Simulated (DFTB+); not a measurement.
# C3H6NO (charge −1): energy and gradient calculation

The run: energy and gradient calculation of C3H6NO, charge −1, multiplicity 3. Method and program: DFTB2, U-SCC (DFTB+ 25.1).

The geometry is that of the parent species in another charge or spin state. The geometry comes from this level: GFN2-xTB.

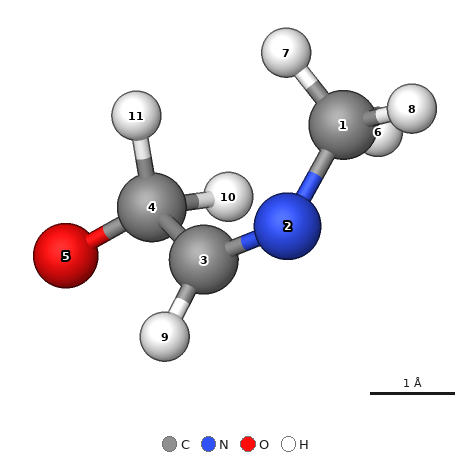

*The input geometry (ball-and-stick view, seen at a tilt; atoms are numbered from 1 in the order of the input).*

Bond lengths as drawn: C–C 1.51 Å, C–H 1.09 to 1.16 Å, C–N 1.28 to 1.44 Å and C–O 1.30 Å.

Input (dftb_in.hsd)
```
Geometry = GenFormat {
  <<< "start.gen"
}

Hamiltonian = DFTB {
  SCC = Yes
  SlaterKosterFiles = Type2FileNames {
    Prefix = "slakos/"
    Separator = ""
    Suffix = ".spl"
    LowerCaseTypeName = Yes
  }
  MaxAngularMomentum = {
    C = "p"
    N = "p"
    O = "p"
    H = "s"
  }
  Charge = -1
  SCCTolerance = 1e-08
  MaxSCCIterations = 300
  Filling = Fermi {
    Temperature [Kelvin] = 300
  }
  SpinPolarisation = Colinear {
    UnpairedElectrons = 2
  }
  SpinConstants = {
    ShellResolvedSpin = No
    C = -0.023
    N = -0.026
    O = -0.028
    H = -0.072
  }
}

Analysis = {
  PrintForces = Yes
}

Options = {
  WriteResultsTag = Yes
}

ParserOptions = {
  ParserVersion = 14
}
```

File start.gen
```
11 C
C N O H
   1  1     -1.030950      0.263240      1.114550
   2  2     -0.079060      1.174490      0.537380
   3  1      0.688060      0.734780     -0.386560
   4  1      0.757020     -0.649180     -0.995510
   5  3      1.627380     -0.879940     -1.929520
   6  4     -1.733120     -0.123480      0.363640
   7  4     -0.540150     -0.608970      1.567130
   8  4     -1.592220      0.798460      1.886320
   9  4      1.387800      1.465620     -0.788350
  10  4     -0.342860     -0.843930     -1.303780
  11  4      0.858090     -1.331110     -0.065300
```

Run on 1 thread of Intel Xeon (Sapphire Rapids), 192 GiB of memory available, shared host.

Run as:
```bash
dftb+ > output.log
```

The program's output
```
|  DFTB+ development version (commit: a23bfb2)

Reading input file 'dftb_in.hsd'
Parser version: 14

--------------------------------------------------------------------------------
Reading SK-files:
./slakos/cc.spl
./slakos/cn.spl
./slakos/co.spl
./slakos/ch.spl
./slakos/nn.spl
./slakos/no.spl
./slakos/nh.spl
./slakos/oo.spl
./slakos/oh.spl
./slakos/hh.spl
Done.

Processed input in HSD format written to 'dftb_pin.hsd'

Starting initialization...
--------------------------------------------------------------------------------
WARNING!
-> Dipole printed for a charged system : origin dependent quantity
OpenMP threads:              1
Chosen random seed:          2141248551
Current stacksize:           unlimited
Mode:                        Static calculation
Self consistent charges:     Yes
SCC-tolerance:                 0.100000E-07
Max. scc iterations:                    300
Shell resolved Hubbard:      No
Spin polarisation:           Yes
Nr. of up electrons:            16.000000
Nr. of down electrons:          14.000000
Periodic boundaries:         No
Electronic solver:           Relatively robust
Mixer:                       Broyden mixer
Mixing parameter:                  0.200000
Nr. of chrg. vec. in memory:            300
Max. SCC-cycles:                        300
Electronic temperature:              0.950045E-03 H      0.258520E-01 eV
Initial charges:             Set automatically (system chrg:  -0.100E+01)
Included shells:             C:  s, p
                             N:  s, p
                             O:  s, p
                             H:  s
Spin coupling constants:     C   1(s)-1(s):  -0.230000E-01
                             C   1(s)-2(p):  -0.230000E-01
                             C   2(p)-1(s):  -0.230000E-01
                             C   2(p)-2(p):  -0.230000E-01
                             N   1(s)-1(s):  -0.260000E-01
                             N   1(s)-2(p):  -0.260000E-01
                             N   2(p)-1(s):  -0.260000E-01
                             N   2(p)-2(p):  -0.260000E-01
                             O   1(s)-1(s):  -0.280000E-01
                             O   1(s)-2(p):  -0.280000E-01
                             O   2(p)-1(s):  -0.280000E-01
                             O   2(p)-2(p):  -0.280000E-01
                             H   1(s)-1(s):  -0.720000E-01
Extra options:
                             Mulliken analysis
                             Force calculation
Force type                   original

--------------------------------------------------------------------------------

***  Geometry step: 0

 iSCC Total electronic   Diff electronic      SCC error
    1   -0.13233453E+02    0.00000000E+00    0.76290968E+00
    2   -0.13157421E+02   -0.13233453E+02    0.83726474E+00
    3   -0.13245627E+02    0.76031947E-01    0.47740042E+00
    4   -0.13243654E+02   -0.88205095E-01    0.30967989E+00
    5   -0.13256830E+02    0.19728234E-02    0.25669837E+00
    6   -0.13280961E+02   -0.13176005E-01    0.10626389E+00
    7   -0.13281648E+02   -0.24130868E-01    0.62426410E-01
    8   -0.13282665E+02   -0.68761169E-03    0.14961403E-01
    9   -0.13282727E+02   -0.10163636E-02    0.54462558E-02
   10   -0.13282733E+02   -0.62460368E-04    0.10285925E-02
   11   -0.13282733E+02   -0.63125807E-05    0.11366824E-02
   12   -0.13282734E+02   -0.16832379E-07    0.72381895E-03
   13   -0.13282734E+02   -0.21592950E-06    0.53737177E-04
   14   -0.13282734E+02   -0.84533221E-07    0.54412383E-04
   15   -0.13282734E+02   -0.48772897E-09    0.81348364E-05
   16   -0.13282734E+02   -0.10095249E-08    0.48891163E-05
   17   -0.13282734E+02   -0.25586644E-10    0.90554761E-06
   18   -0.13282734E+02   -0.31050718E-10    0.10933060E-06
   19   -0.13282734E+02    0.82405194E-11    0.52121964E-07
   20   -0.13282734E+02   -0.92015284E-12    0.76145274E-07
   21   -0.13282734E+02   -0.92903463E-12    0.43934234E-08

Total Energy:                      -12.9206031395 H         -351.5875 eV
Extrapolated to 0K:                -12.9206034207 H         -351.5875 eV
Total Mermin free energy:          -12.9206037018 H         -351.5875 eV
Force related energy:              -12.9206037018 H         -351.5875 eV

--------------------------------------------------------------------------------
--------------------------------------------------------------------------------
SCC                                    +       0.02 ( 89.8%)       0.04 ( 94.7%)
--------------------------------------------------------------------------------
Missing                                +       0.00 ( 10.2%)       0.00 (  5.3%)
Total                                  =       0.02 (100.0%)       0.04 (100.0%)
--------------------------------------------------------------------------------
```

Key numbers

```json
{"quantity": "outcome", "value": "converged"}
{"quantity": "total energy", "value": "−12.920604 hartree"}
{"quantity": "basis functions", "value": "26"}
{"quantity": "largest force", "value": "8.973 eV/Å"}
{"quantity": "peak memory", "value": "0.069 GiB"}
```

Time and hardware: the DFTB+ run behind this (11 atoms in its input) took 0.1 s on one thread of Intel Xeon Platinum 8488C (Sapphire Rapids). The machine was shared with other jobs.
